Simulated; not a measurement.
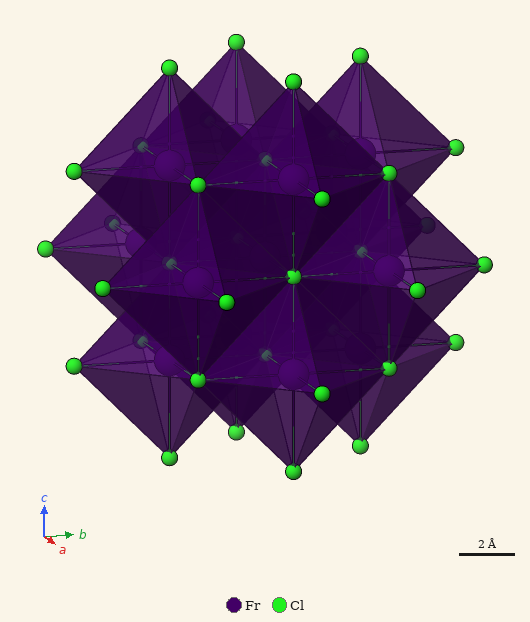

*The structure (polyhedral view of the cell 4 times as large as that of the calculation, set on its symmetry axes, seen slightly off an axis; polyhedra are completed across the faces of the cell).*

Single-point calculation, with input and output: FrCl

FrCl (Fm-3m, 2 atoms in the cell), computed with DFT PBEsol, scalar-relativistic, plane waves, PAW, no spin polarisation.

The structure was built on a prototype by a generator; it need not be a known phase. It belongs to a series of runs on one base structure; here: volume 48.949 Å³/atom.

Input:
```yaml
crystal:
  lattice:
    - [0.0, 3.6580273022, 3.6580273022]
    - [3.6580273022, 0.0, 3.6580273022]
    - [3.6580273022, 3.6580273022, 0.0]
  atoms:
    - { symbol: Fr, position: [0.5, 0.5, 0.5] }
    - { symbol: Cl, position: [0.0, 0.0, 0.0] }
basis:
  ecutwfc: 600
  ecutrho_ratio: 5
kpoints:
  mp_grid: { grid: [4, 4, 4] }
hamiltonian:
  xc: pbesol
scf:
  occupations: { method: gaussian, width: 0.05 }
output:
  forces: true
  stress: true
  eigenvalues: true
```

Command:
```bash
dft run input.yaml --threads 4 --pin off --max-ram 8192MiB --backend cpu --events-out ev --progress --plain --runs-dir out
```

Log:
```
Engine: dft, aarch64-unknown-linux-gnu
Pseudopotentials: kind: paw
Pseudopotential: Fr, paw, valence charge 19, recommended cutoff 480 eV (normal), Fr.paw
Pseudopotential: Cl, paw, valence charge 7, recommended cutoff 420 eV (normal), Cl.paw
Functional definition: PBEsol
  exchange = pbesol_x
  correlation = pbesol_c
Crystal: 2 atoms, lattice volume = 97.897 Å³
Basis set: ecut = 600 eV, 3287 PW (Γ), exchange–correlation on 96×96×96 points (8 copies of the dense FFT grid, shifted against one another)
Bands: 17, of which v1, the nominal top of the filled ones, is band 13 counted from 1 (12 counted from 0)
Symmetry: 48 space group operations
Space group: Fm-3m (ITA 225), of the structure as read, at distance tolerance 4.6e-5 Å
k-points: 8 of 64
Non-local potential: Fr, projectors of the file, l = 0: 3, l = 1: 3, l = 2: 3, l = 3: 3
Non-local potential: Cl, projectors of the file, l = 0: 2, l = 1: 2, l = 2: 2
PAW form: soft (Blöchl's): semilocal exchange-correlation on the pseudo side does not see the compensation charge
PAW frozen core: Fr, regenerated for the run's functional, and the local potential with it (the file was generated under x = pbe(κ = 0.804, μ = 0.2195149727645171), c = pbe(β = 0.06672455060314922))
PAW frozen core: Cl, regenerated for the run's functional, and the local potential with it (the file was generated under x = pbe(κ = 0.804, μ = 0.2195149727645171), c = pbe(β = 0.06672455060314922))
PAW one-centre angular grid: Fr, 590 points (default); XC on 64 Gauss nodes
PAW one-centre angular grid: Cl, 110 points (default); XC on 64 Gauss nodes
Initial density: superposition of atomic densities (chi_scale 0.1, normalization cell, long waves kept (reshape's long-wave potential 0.00 eV rms))
Initial wavefunctions: pseudopotential atomic-orbital guess
Functional: x = pbesol(κ = 0.804, μ = 0.12345679012345678), c = pbesol(β = 0.046)
SCF iter   1: F=—  HF=-15611.190974 eV  |F-HF|=—  |Δ(HF+E_count)|=         —  Δρ=5.09e-2  dr2=5.37e0  ethr=3.10e-3  ⟨swp⟩=6.1  Hψ=776  notcnv=0
preconditioner: auto → none  [insulator: Δε(μ)=2.004 eV  Ē_g=10.606 eV  σ=0.050 eV  W_gap=1.00  n_scr=14 (ndim 8)  ℏωp=14.0 eV  f_vac=0.049  D(μ)=0.00/eV (n_scr^D=0)  ε∞_Penn≈2.8]
SCF iter   2: F=—  HF=-15609.475819 eV  |F-HF|=—  |Δ(HF+E_count)|=    1.72e0  Δρ=2.05e-2  dr2=6.67e-1  ethr=3.10e-3  ⟨swp⟩=4.8  Hψ=410  notcnv=0
SCF iter   3: F=—  HF=-15609.273567 eV  |F-HF|=—  |Δ(HF+E_count)|=   2.02e-1  Δρ=4.84e-3  dr2=3.00e-2  ethr=2.56e-3  ⟨swp⟩=2.5  Hψ=230  notcnv=0
SCF iter   4: F=—  HF=-15609.282041 eV  |F-HF|=—  |Δ(HF+E_count)|=   8.47e-3  Δρ=1.41e-3  dr2=1.57e-3  ethr=1.15e-4  ⟨swp⟩=2.1  Hψ=285  notcnv=0
SCF iter   5: F=—  HF=-15609.284787 eV  |F-HF|=—  |Δ(HF+E_count)|=   2.75e-3  Δρ=2.53e-4  dr2=9.74e-5  ethr=6.02e-6  ⟨swp⟩=2.0  Hψ=217  notcnv=0
SCF iter   6: F=—  HF=-15609.284912 eV  |F-HF|=—  |Δ(HF+E_count)|=   1.25e-4  Δρ=3.36e-5  dr2=6.19e-7  ethr=3.74e-7  ⟨swp⟩=2.0  Hψ=195  notcnv=0
SCF iter   7: F=-15609.284912 eV  HF=-15609.284912 eV  |F-HF|=5.09e-8  |Δ(HF+E_count)|=   5.42e-8  Δρ=5.41e-6  dr2=1.67e-8  ethr=3.85e-10  ⟨swp⟩=8.8  Hψ=867  notcnv=0
SCF 1 converged in 7 iterations: F = -15609.284912 eV  dr2 = 1.67e-8
  greatest PAW one-centre occupation: 0.994 electrons in one spin orbital (limit 2), on the Fr atom at site 0 (counted from 0), in its partial waves of l = 2
```

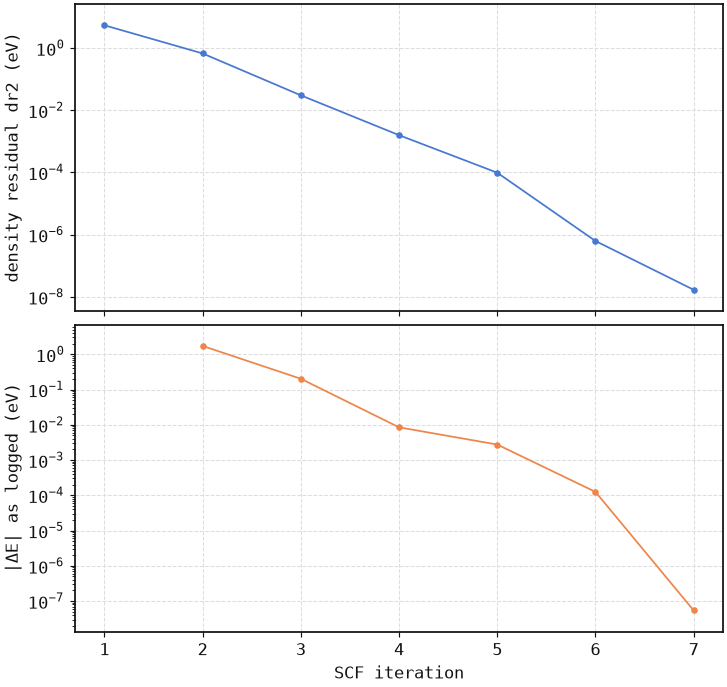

*Convergence of the self-consistent field: density residual dr2 and size of the energy change against the SCF iteration.*

The residual falls at every step.

```
SCF converged after 7 iterations
Free energy (F): -15609.284912 eV
Harris-Foulkes:  -15609.284912 eV  (|F-HF|=5.09e-8)
Internal energy: -15609.284912 eV  (E = F + TS)
E sigma→0 (E₀):  -15609.284912 eV
Fermi energy:    3.912444 eV
--- Per-component energies (eV) ---
  E_band       = -550.055797
  E_kinetic    = 418.886719
  E_local      = -3173.955420  (includes V_loc(G=0)·N_el)
  E_nonlocal   = 393.330717
  E_hartree    = 1254.224883
  E_xc         = -686.489239
  E_vxc        = -290.456307  (∫ρ·V_xc dr)
  E_paw        = -11680.368593  (= ΣΔE_a)
  E_vpaw       = -406.310509  (= ΣTr[D̂ρ^β])
  E_aug_tail   = 0.000186  (compensation charges beyond the density's cutoff)
  E_ewald      = -2135.192465
  E_core_change = 0.278299  (= ΣΔE_core)
  E_smearing   = -0.000000  (= −TS)
  E_closure    = -0.000000  (closes the sum)
  Σ components = -15609.284912   (vs F -15609.284912, Δ=0.00e0)
--- Forces (eV/Å), atoms counted from 1 ---
  atom   1  Fr     0.00000000    -0.00000000     0.00000000
  atom   2  Cl    -0.00000000     0.00000000     0.00000000
  max |Σ_I F_I| component: 7.84e-29 eV/Å
--- Stress (GPa, compression-positive) ---
       -1.205287       0.000000       0.000000
       -0.000000      -1.205287       0.000000
        0.000000       0.000000      -1.205287
  P = ⅓ Tr σ = -1.2053 GPa (-12.053 kbar)
--- Band table (eV; the first three rows and the last of 8) ---
  k-point 0: bands = ["-48.2527", "-48.2527", "-48.2527", "-48.2500", "-48.2500", "-19.3209", "-9.9978", "-2.9784", "-2.9784", "-2.9784", "1.7960", "1.7960", "1.7960", "5.9404", "8.7947", "8.7947", "8.7947"]
  k-point 1: bands = ["-48.2527", "-48.2527", "-48.2527", "-48.2500", "-48.2500", "-19.3141", "-10.0098", "-3.0613", "-2.9838", "-2.9838", "1.4676", "1.6454", "1.6454", "7.1240", "8.5974", "9.4033", "9.4033"]
  k-point 2: bands = ["-48.2527", "-48.2527", "-48.2527", "-48.2500", "-48.2500", "-19.3073", "-10.0218", "-3.1429", "-2.9888", "-2.9888", "1.2156", "1.5045", "1.5045", "8.2772", "9.3254", "10.4143", "10.4143"]
  k-point 7: bands = ["-48.2527", "-48.2527", "-48.2527", "-48.2500", "-48.2500", "-19.3033", "-9.9993", "-3.2861", "-3.2861", "-3.0206", "1.4518", "1.8493", "1.8493", "8.5313", "8.5313", "9.5981", "9.9383"]
```

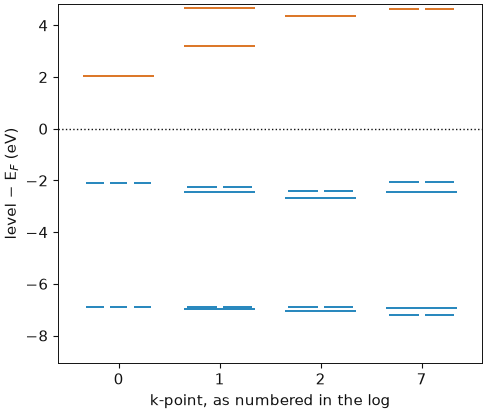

*Kohn–Sham levels near the Fermi level (dotted) at the few k-points that the log prints; levels within 0.02 eV of each other stand side by side.*

Among these points the highest filled and lowest empty levels are 4.09 eV apart; the gap on the full mesh, 4.06 eV, has an edge at a point that isn't printed.

Key numbers:

```csv
quantity,value
outcome,converged
space group (tolerance 0.01 Å),Fm-3m (225)
electrons treated,26
free energy,−15609.2849 eV
Fermi energy,3.912 eV
gap on the k-point mesh,4.06 eV
pressure,−1.21 GPa
largest force (length of the vector),under 0.001 eV/Å
hardware,"4 threads of Arm Neoverse V2, 24 GiB of memory available, shared host"
wall time,0.7 s (CPU time 2.2 s)
peak memory,0.54 GiB
```

Notes:

Spin–orbit coupling is left out, which matters for Fr.
